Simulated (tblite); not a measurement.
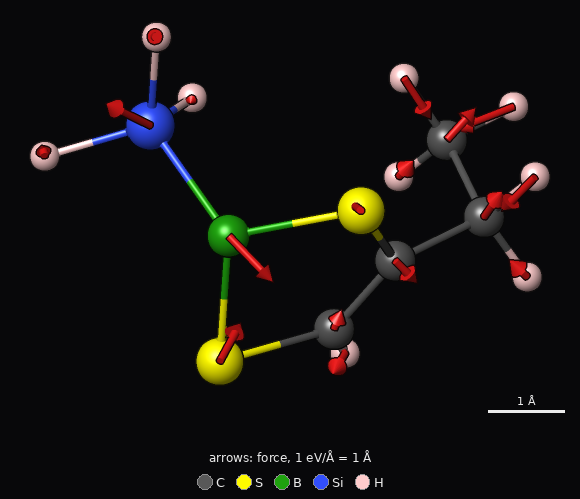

Starting geometry of C₄H₉BS₂Si with the computed forces as red arrows. A ball-and-stick model, seen at a tilt.

The calculation used GFN2-xTB geometry optimisation, gas phase in tblite. 

### Is this structure relaxed? If not, where do the atoms go?

It isn't relaxed: the largest force vector, on the Si atom, is 1.00 eV/Å. The final displacements have little in common with the starting forces (cosine between the two patterns 0.22). Over 121 geometry steps the energy falls by 152.6 kJ/mol. The atom that moves furthest after the best rigid fit is an H atom (2.28 Å). By element the largest moves are H 2.28 Å, S 1.82 Å, Si 1.08 Å, B 0.99 Å, C 0.97 Å. Some distances before and after: B–S 1.857 → 1.788 Å, C–S 1.790 → 1.744 Å, C–S 1.805 → 1.760 Å, B–Si 1.940 → 1.966 Å. Among the angles between lasting bonds that change: C–S–B 85.9° → 96.8°, C–S–B 86.7° → 96.0°, S–B–Si 118.2° → 124.3°. Among other motions, torsion angles change about C–S by about 30°, C–S by about 30°, C–C by about 30°. The run took 1.1 s on 1 thread of Arm Neoverse V1, on a shared host.
